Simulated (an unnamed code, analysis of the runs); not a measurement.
# Scatterers in a linear Sb chain, part 5 of 6

Which defect blocks the current most, and in which spin?

unnamed code; DFT PBE, plane waves, PAW; relaxation of a chain's period (the session's first sound run).

So far, conductance of the junction (G₀): step 5 (transmission, 14 atoms, spin collinear, defect OH placed at the side, bridge …) 5.8e-5; step 8 (transmission between the leads, 12 atoms, spin collinear, defect one Sb …) 1.10. Also absolute moment (μB): step 5 1.76.

### 9. Conductance and thermopower from T(E), 12 atoms

This step: Landauer integrals over the computed T(E), interpolated linearly between its energies (analysis of the runs above).

Numbers from this step:

* conductance at 300 K, interpolated from T(E): 1.097 G₀
* thermopower at 300 K: 1.068 μV/K
* Lorenz number over L0: 1.008
* spin polarisation of the transmission: -29.29 %

T(E) held rigid; rough near sharp steps of T(E). Conductance at 300 K against shift of the leads' level:

```tsv
shift of the leads' level (eV)	conductance at 300 K (G₀)
-1.50	0.646
-1.25	1.26
-1.00	0.658
-0.75	0.542
-0.50	0.598
-0.25	1.00
0.00	1.10
0.25	1.30
0.50	2.02
0.75	2.21
1.00	1.86
1.25	1.66
1.50	1.93
```

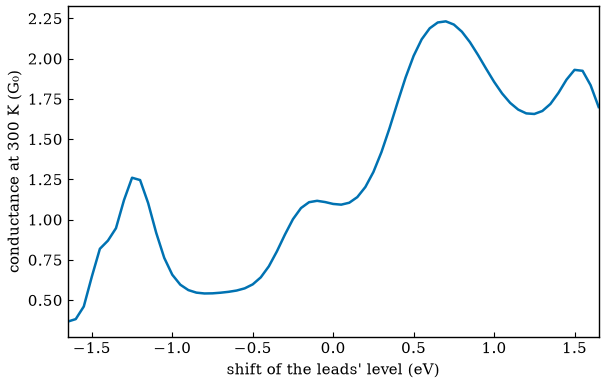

Conductance at 300 K, plotted against shift of the leads' level.

T(E) held rigid; rough near sharp steps of T(E). The thermopower at 300 K by shift of the leads' level:

```tsv
shift of the leads' level (eV)	thermopower at 300 K (μV/K)
-1.6	-17.0
-1.4	-9.44
-1.2	9.51
-1.0	18.5
-0.8	0.592
-0.6	-2.81
-0.4	-16.6
-0.2	-7.19
0.0	1.07
0.2	-9.50
0.4	-13.4
0.6	-3.50
0.8	3.70
1.0	6.10
1.2	1.19
1.4	-6.16
1.6	9.06
```

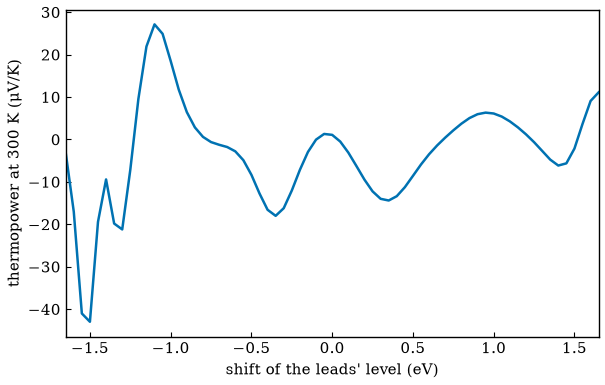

Thermopower at 300 K, plotted against shift of the leads' level.

The two levels move by half the bias each and T(E) is held rigid. Table of current from the zero-bias T(E) by bias:

```tsv
bias (V)	current from the zero-bias T(E) (μA)
0.000	0
0.100	8.51
0.200	17.1
0.300	25.7
0.400	34.5
0.500	43.3
0.600	52.3
0.700	61.4
0.800	70.7
0.900	80.3
1.000	90.2
1.100	101
1.200	111
1.300	122
1.400	133
1.500	143
1.600	154
1.700	164
1.800	174
1.900	184
2.000	194
```

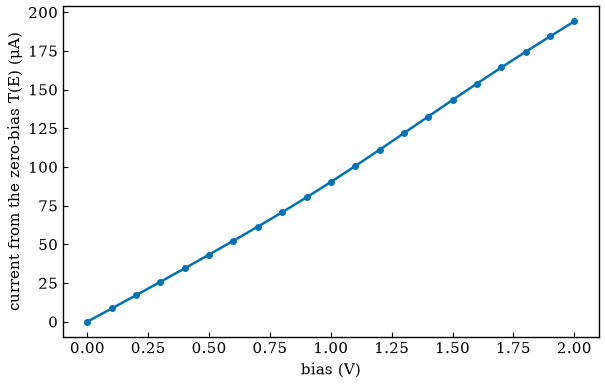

Current from the zero-bias T(E), plotted against bias.

The thermopower is 1.07 μV/K. The Lorenz ratio is 1.01, where the Wiedemann-Franz law gives 1. Moving the level by up to 0.1 eV either way gives -3.1 to 1.3 μV/K.

### 10. Relaxing the junction, 14 atoms, spin none, defect HH set into the chain

This step: DFT PBE, plane waves, PAW; relaxation of a junction in a chain, ends held (unnamed code).

System of this step: linear Sb chain, HH set into the chain. The cell holds 14 atoms: 12 Sb and 2 H. Its edges and angles: a = 7.500 Å, b = 7.500 Å, c = 34.326 Å, α = 90.0°, β = 90.0°, γ = 90.0°. Regions: held atoms, 7 atoms (7 Sb); free atoms, 7 atoms (5 Sb and 2 H). Vacuum lies along a and b. The structure's axis is c.

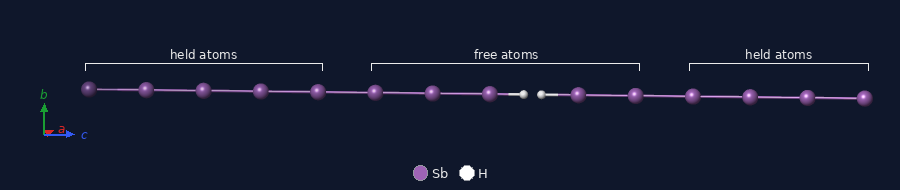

The cell of this step (antimony purple, hydrogen white). Some periodic images of atoms are drawn too.

7 atoms at the defect are free to relax, while 7 stay where the perfect chain has them, so that the ends still repeat as a lead.

Input file input.yaml:

```yaml
crystal:
  lattice:
    - [7.5, 0.0, 0.0]
    - [0.0, 7.5, 0.0]
    - [0.0, 0.0, 34.3256313635]
  atoms:
    - { symbol: Sb, position: [0.5, 0.5, 0.0] }
    - { symbol: Sb, position: [0.5, 0.5, 0.079704849] }
    - { symbol: Sb, position: [0.5, 0.5, 0.159409699] }
    - { symbol: Sb, position: [0.5, 0.5, 0.239114548] }
    - { symbol: Sb, position: [0.5, 0.5, 0.318819398] }
    - { symbol: Sb, position: [0.5, 0.5, 0.398524247] }
    - { symbol: Sb, position: [0.5, 0.5, 0.478229097] }
    - { symbol: Sb, position: [0.5, 0.5, 0.601475753] }
    - { symbol: Sb, position: [0.5, 0.5, 0.681180602] }
    - { symbol: Sb, position: [0.5, 0.5, 0.760885452] }
    - { symbol: Sb, position: [0.5, 0.5, 0.840590301] }
    - { symbol: Sb, position: [0.5, 0.5, 0.920295151] }
    - { symbol: H, position: [0.5, 0.5, 0.525278486] }
    - { symbol: H, position: [0.5, 0.5, 0.550041323] }
kpoints:
  mp_grid: { grid: [1, 1, 2] }
scf:
  occupations: { method: fermi_dirac, width: 0.05 }
hamiltonian:
  xc: pbe
relax:
  constraints: [{ sites: [0, 1, 2, 3, 9, 10, 11] }]
  f_tol: 0.03
  max_steps: 40
```

Started as:

```bash
dft run input.yaml --threads 4 --pin off --max-ram 8192MiB --backend cpu --events-out ev --progress --plain --runs-dir out
```

Numbers of over 12 decimals in the logs are rounded to 6 here.

Log:

```text
[...]
Crystal: 14 atoms, lattice volume = 1930.817 Å³
Basis set: ecut = 420 eV, 37715 PW (Γ), exchange–correlation on 108×108×480 points (8 copies of the dense FFT grid, shifted against one another)
Bands: 110, of which v1, the nominal top of the filled ones, is band 91 counted from 1 (90 counted from 0)
Symmetry: 8 space group operations
[...]
k-points: 2
[...]
SCF iter   1: F=—  HF=-77829.002917 eV  |F-HF|=—  |Δ(HF+E_count)|=         —  Δρ=2.85e-3  dr2=9.04e-1  ethr=1.77e-3  ⟨swp⟩=6.5  Hψ=855  notcnv=0  defer=5
[...]
SCF iter   7: F=-77828.921511 eV  HF=-77828.921513 eV  |F-HF|=2.20e-6  |Δ(HF+E_count)|=   2.02e-6  Δρ=6.51e-6  dr2=3.17e-6  ethr=1.24e-8  ⟨swp⟩=5.0  Hψ=687  notcnv=0
SCF 1 converged in 7 iterations: F = -77828.921511 eV  dr2 = 3.17e-6
[...]
relax step   1: F+E_penalty+E_count = -77828.92151083 eV  Δ(F+E_penalty+E_count) = +0.000e0 eV  max|allowed force component| = 5.036e0 eV/Å  Δτ_max = 0.0000 Å  (7 SCF iters, dr2 threshold 2.25e-5 eV, accepted)
[...]
SCF iter   6: F=-77829.830280 eV  HF=-77829.830338 eV  |F-HF|=5.76e-5  |Δ(HF+E_count)|=   8.03e-6  Δρ=2.41e-5  dr2=6.89e-5  ethr=5.49e-8  ⟨swp⟩=4.0  Hψ=823  notcnv=0
SCF 2 converged in 6 iterations: F = -77829.830280 eV  dr2 = 6.89e-5
relax step   2: F+E_penalty+E_count = -77829.83028036 eV  Δ(F+E_penalty+E_count) = -9.088e-1 eV  max|allowed force component| = 1.566e0 eV/Å  Δτ_max = 0.1948 Å  (6 SCF iters, dr2 threshold 1.00e-4 eV, accepted)
[...]
SCF iter   6: F=-77830.083887 eV  HF=-77830.083953 eV  |F-HF|=6.65e-5  |Δ(HF+E_count)|=   3.22e-5  Δρ=2.64e-5  dr2=8.11e-5  ethr=5.49e-8  ⟨swp⟩=4.0  Hψ=716  notcnv=0
SCF 3 converged in 6 iterations: F = -77830.083887 eV  dr2 = 8.11e-5
relax step   3: F+E_penalty+E_count = -77830.08388674 eV  Δ(F+E_penalty+E_count) = -2.536e-1 eV  max|allowed force component| = 1.311e0 eV/Å  Δτ_max = 0.1942 Å  (6 SCF iters, dr2 threshold 1.00e-4 eV, accepted)
[...]
relax step   4: F+E_penalty+E_count = -77830.15697725 eV  Δ(F+E_penalty+E_count) = -7.309e-2 eV  max|allowed force component| = 4.066e-1 eV/Å  Δτ_max = 0.0638 Å  (5 SCF iters, dr2 threshold 1.00e-4 eV, accepted)
[...]
relax step   5: F+E_penalty+E_count = -77830.17182566 eV  Δ(F+E_penalty+E_count) = -1.485e-2 eV  max|allowed force component| = 9.418e-2 eV/Å  Δτ_max = 0.0270 Å  (5 SCF iters, dr2 threshold 1.59e-5 eV, accepted)
SCF iter   1: F=—  HF=-77830.173158 eV  |F-HF|=—  |Δ(HF+E_count)|=         —  Δρ=1.43e-4  dr2=9.78e-4  ethr=1.87e-5  ⟨swp⟩=3.0  Hψ=378  notcnv=0  defer=14
[...]
SCF iter   6: F=-77830.172785 eV  HF=-77830.172785 eV  |F-HF|=2.18e-8  |Δ(HF+E_count)|=   1.31e-9  Δρ=9.59e-7  dr2=4.19e-8  ethr=5.49e-11  ⟨swp⟩=5.0  Hψ=842  notcnv=0
SCF 6 converged in 6 iterations: F = -77830.172785 eV  dr2 = 4.19e-8
relax step   6: F+E_penalty+E_count = -77830.17278507 eV  Δ(F+E_penalty+E_count) = -9.594e-4 eV  max|allowed force component| = 1.347e-2 eV/Å  Δτ_max = 0.0088 Å  (6 SCF iters, accepted)
SCF converged after 6 iterations
Free energy (F): -77830.172785 eV
[...]
Internal energy: -77830.076636 eV  (E = F + TS)
E sigma→0 (E₀):  -77830.124711 eV
Entropy (-TS):   -0.096149 eV (-6.868 meV/atom)
Fermi energy:    -2.038341 eV
[...]
--- Forces (eV/Å), atoms counted from 1 ---
  atom   1  Sb     0.00000000     0.00000000     0.15570883
  atom   2  Sb     0.00000000     0.00000000    -0.12754286
  atom   3  Sb    -0.00000000     0.00000000     0.23427498
  atom   4  Sb    -0.00000000     0.00000000    -1.29376614
  atom   5  Sb     0.00000000     0.00000000     0.01347114
  atom   6  Sb     0.00000000     0.00000000    -0.00812187
  atom   7  Sb     0.00000000     0.00000000    -0.00570537
  atom   8  Sb    -0.00000000     0.00000000     0.01151182
  atom   9  Sb    -0.00000000     0.00000000     0.00474076
  atom  10  Sb     0.00000000     0.00000000     0.76264135
  atom  11  Sb     0.00000000     0.00000000     0.67124779
  atom  12  Sb     0.00000000     0.00000000    -0.41597440
  atom  13  H      0.00000000     0.00000000    -0.01300949
  atom  14  H      0.00000000     0.00000000     0.01051015
  max |Σ_I F_I| component: 1.33e-5 eV/Å
--- Relaxed structure (6 steps of the walk, 6 accepted, 0 SCFs on fresh bases) ---
  F+E_penalty+E_count = -77830.17278507 eV   max|allowed force component| = 1.347e-2 eV/Å
  atoms:
    - { symbol: Sb, position: [0.5, 0.5, 0.0] }
    - { symbol: Sb, position: [0.5, 0.5, 0.079704849] }
    - { symbol: Sb, position: [0.5, 0.5, 0.159409699] }
    - { symbol: Sb, position: [0.5, 0.5, 0.239114548] }
    - { symbol: Sb, position: [0.5, 0.5, 0.315485] }
    - { symbol: Sb, position: [0.5, 0.5, 0.392695] }
    - { symbol: Sb, position: [0.5, 0.5, 0.465779] }
    - { symbol: Sb, position: [0.5, 0.5, 0.611355] }
    - { symbol: Sb, position: [0.5, 0.5, 0.684487] }
    - { symbol: Sb, position: [0.5, 0.5, 0.760885452] }
    - { symbol: Sb, position: [0.5, 0.5, 0.840590] }
    - { symbol: Sb, position: [0.5, 0.5, 0.920295151] }
    - { symbol: H, position: [0.5, 0.5, 0.527369] }
    - { symbol: H, position: [0.5, 0.5, 0.549932] }
```

Run time: 36 s. Hardware: 4 threads of Arm Neoverse V1, shared host; peak memory 2.4 GiB.

The steps of the relaxation:

```tsv
step	energy less that of the first step (eV)	largest force component (eV/Å)
1	0.0000	5.0360
2	-0.9088	1.5656
3	-1.1624	1.3109
4	-1.2355	0.4066
5	-1.2503	0.0942
6	-1.2513	0.0135
```

Forces are held to the 8 operations that the run works with; a distortion that breaks them can't arise in this run.

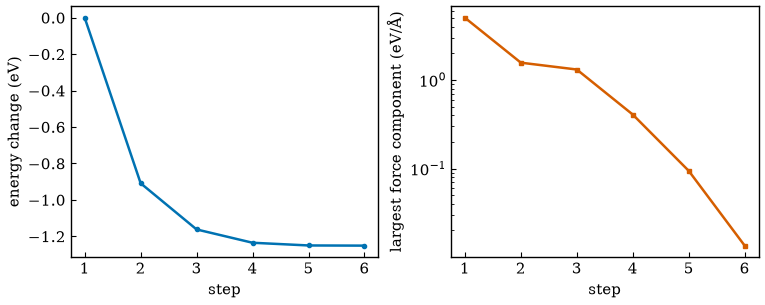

Energy and largest force along the relaxation.

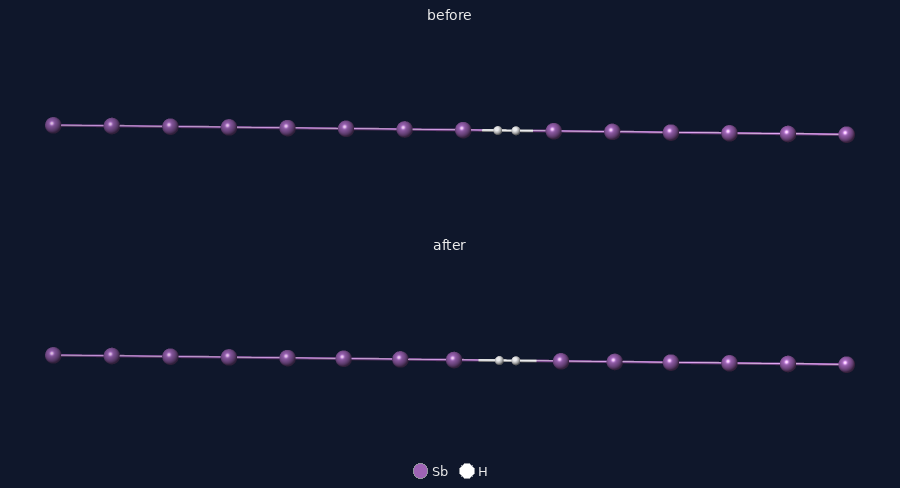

Before and after, at one scale.

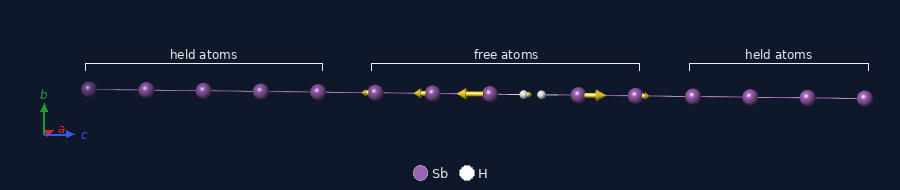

Displacements in the relaxation, exaggerated; the longest in the cell stands for 0.43 Å. Some periodic images of atoms are drawn too.

The atoms that moved most (Å):

```tsv
atom	dx	dy	dz	length
Sb7	0.000	0.000	-0.427	0.427
Sb8	0.000	0.000	0.339	0.339
Sb6	0.000	0.000	-0.200	0.200
Sb5	0.000	0.000	-0.114	0.114
Sb9	0.000	0.000	0.114	0.114
H13	0.000	0.000	0.072	0.072
```

Numbers from this step:

| Quantity | Value |
| --- | --- |
| energy at zero smearing | -77830.1247 eV |

The largest force component on a free atom ends at 0.013 eV/Å, under the limit of 0.03. The first H ends nearest to H at 0.77 Å.

### 11. Transmission, 14 atoms, spin none, defect HH set into the chain

This step: DFT PBE, plane waves, PAW; transmission of a junction in a chain (unnamed code).

The transmission is computed for this geometry, without spin, unlike the transmission run before.

Input file input.yaml:

```yaml
crystal:
  lattice:
    - [7.5, 0.0, 0.0]
    - [0.0, 7.5, 0.0]
    - [0.0, 0.0, 34.3256313635]
  atoms:
    - { symbol: Sb, position: [0.5, 0.5, 0.0] }
    - { symbol: Sb, position: [0.5, 0.5, 0.079704849] }
    - { symbol: Sb, position: [0.5, 0.5, 0.159409699] }
    - { symbol: Sb, position: [0.5, 0.5, 0.239114548] }
    - { symbol: Sb, position: [0.5, 0.5, 0.3154850436] }
    - { symbol: Sb, position: [0.5, 0.5, 0.3926945088] }
    - { symbol: Sb, position: [0.5, 0.5, 0.4657789466] }
    - { symbol: Sb, position: [0.5, 0.5, 0.6113554158] }
    - { symbol: Sb, position: [0.5, 0.5, 0.6844873721] }
    - { symbol: Sb, position: [0.5, 0.5, 0.760885452] }
    - { symbol: Sb, position: [0.5, 0.5, 0.840590301] }
    - { symbol: Sb, position: [0.5, 0.5, 0.920295151] }
    - { symbol: H, position: [0.5, 0.5, 0.5273694671] }
    - { symbol: H, position: [0.5, 0.5, 0.549931777] }
kpoints:
  mp_grid: { grid: [1, 1, 4] }
scf:
  occupations: { method: fermi_dirac, width: 0.05 }
hamiltonian:
  xc: pbe
output:
  transmission:
    e_range: [-2, 2]
    de: 0.035
    kmesh: [1, 1]
    reduced_basis: true
    leads: [[11, 0]]
  dos: { projected: true, e_range: [-4, 3] }
  write_potential: true
  write_density: true
  volumetric_format: npy
```

Log:

```text
[...]
Crystal: 14 atoms, lattice volume = 1930.817 Å³
Basis set: ecut = 420 eV, 37715 PW (Γ)
Bands: 110, of which v1, the nominal top of the filled ones, is band 91 counted from 1 (90 counted from 0)
Symmetry: 8 space group operations
[...]
k-points: 3 of 4 (time reversal used)
[...]
SCF iter   1: F=—  HF=-77830.363128 eV  |F-HF|=—  |Δ(HF+E_count)|=         —  Δρ=3.42e-3  dr2=1.38e0  ethr=1.77e-3  ⟨swp⟩=6.7  Hψ=1287  notcnv=0  defer=6
[...]
SCF iter   9: F=-77830.192549 eV  HF=-77830.192549 eV  |F-HF|=5.63e-9  |Δ(HF+E_count)|=   2.09e-8  Δρ=6.59e-7  dr2=1.58e-8  ethr=5.49e-11  ⟨swp⟩=13.7  Hψ=1256  notcnv=0
SCF 1 converged in 9 iterations: F = -77830.192549 eV  dr2 = 1.58e-8
[...]
transmission: 43 of 258 steps passed
transmission: 86 of 258 steps passed
[...]
transmission: 258 of 258 steps passed
[...]
SCF converged after 9 iterations
Free energy (F): -77830.192549 eV
[...]
Internal energy: -77830.121664 eV  (E = F + TS)
E sigma→0 (E₀):  -77830.157106 eV
Entropy (-TS):   -0.070885 eV (-5.063 meV/atom)
Fermi energy:    -2.025233 eV
[...]
--- Band table (eV) ---
  k-point 0: bands = [... 87 lower, -2.5875, -2.5875, -2.1781, -2.1781, -1.7206, -1.7206, -1.4698, -1.2652, ... 15 higher]
  k-point 1: bands = [... 87 lower, -2.5980, -2.5980, -2.1606, -2.1606, -1.7441, -1.7441, -1.7423, -1.2395, ... 15 higher]
  k-point 2: bands = [... 87 lower, -2.6082, -2.6082, -2.1423, -2.1423, -2.0209, -1.7675, -1.7675, -1.2135, ... 15 higher]
--- Transmission ---
  basis      : 497 plane waves across, 43 finite elements along
  points     : 1, standing for a mesh of 1 x 1
[...]
filled         : 10.0 meV over the level at which it is neutral
    channels       : 3.000000e0 a spin
[...]
junction   : crystal 0 to crystal 0, 0.67 to 32.26 Å
    transmission   : 4.814980e-1 a spin
    error estimate : 7.103190e-5 a spin from the reduction of the transverse basis, at the most 6.168795e-4 at 1.990000 eV
    conductance    : 6.6271e13 S/m² at 300 K (6.6268e13 on every other energy)
[...]
resistance     : 1.2670e-2 Ω µm² beyond half of each lead's own
```

Wall time 50 s (4 threads); peak memory 2.6 GiB.

Numbers from this step:

```
energy at zero smearing                                      : -77830.1571 eV
transmission at the energy nearest the Fermi level, one spin : 0.4815
step of the lead's Hamiltonian                               : 95.3 meV
conductance of the junction                                  : 0.4811 G₀
```

Transmission, one spin against energy, zero at the Fermi level:

```tsv
energy (eV)	transmission, one spin
-2.000	0.463
-1.790	0.445
-1.615	0.439
-1.405	0.441
-1.195	0.445
-0.985	0.447
-0.810	0.451
-0.600	0.455
-0.390	0.461
-0.215	0.471
-0.005	0.481
0.030	0.482
0.205	0.476
0.415	0.458
0.590	0.446
0.800	0.437
1.010	0.435
1.185	0.437
1.395	0.446
1.605	0.464
1.815	0.519
```

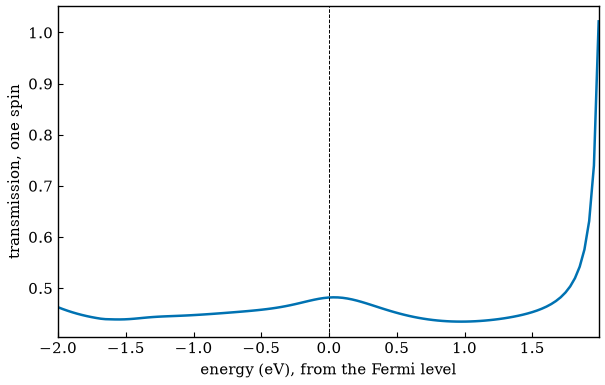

Transmission, one spin, plotted against energy.

The open channels of the lead, one spin by energy, zero at the Fermi level:

```tsv
energy (eV)	open channels of the lead, one spin
-2.000	1
-1.790	1
-1.615	3
-1.405	3
-1.195	3
-0.985	3
-0.810	3
-0.600	3
-0.390	3
-0.215	3
-0.005	3
0.205	3
0.415	3
0.590	3
0.800	3
1.010	3
1.185	3
1.395	3
1.605	3
1.815	3
```

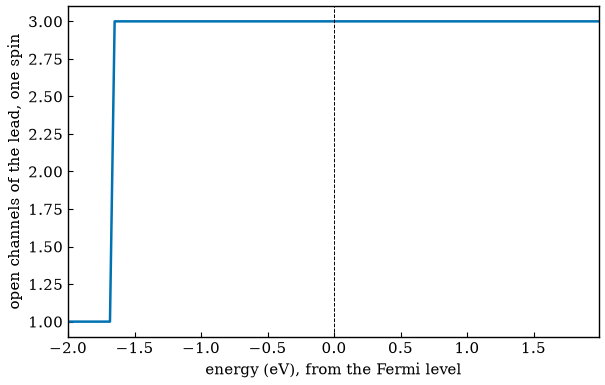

Open channels of the lead, one spin against energy.

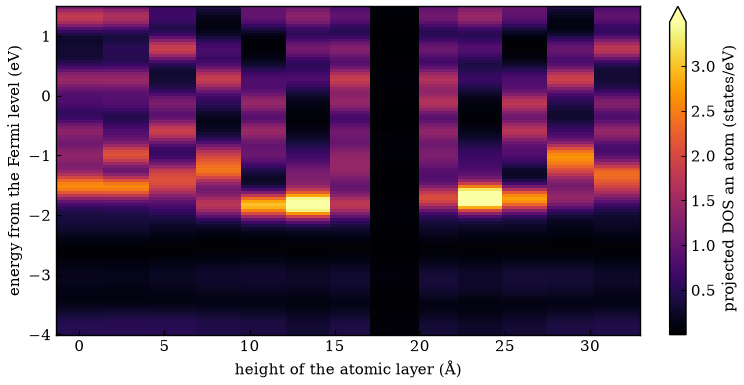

Projected DOS an atom over height of the atomic layer and energy from the Fermi level. Layers: Sb Sb Sb Sb Sb Sb Sb H H Sb Sb Sb Sb Sb (hydrogen named only where alone); broadened by a Gaussian of 0.15 eV, since few k-points sample the long cell.

The conductance is 0.481 G₀, with 3 channels a spin open in the lead. The lead's Hamiltonian steps by 95.3 meV, which the program calls too much for a lead.

[end of part 5 of 6]

[Logs are printed without paths, hosts, clocks, repeated set-up lines and the standing remarks that a program may print on its own settings, such as how far it seeks lower states.]

[Hosts, paths, dates, database ids (printed as entryN), source tags and the programs' standing remarks are cut or masked in the printed files.]
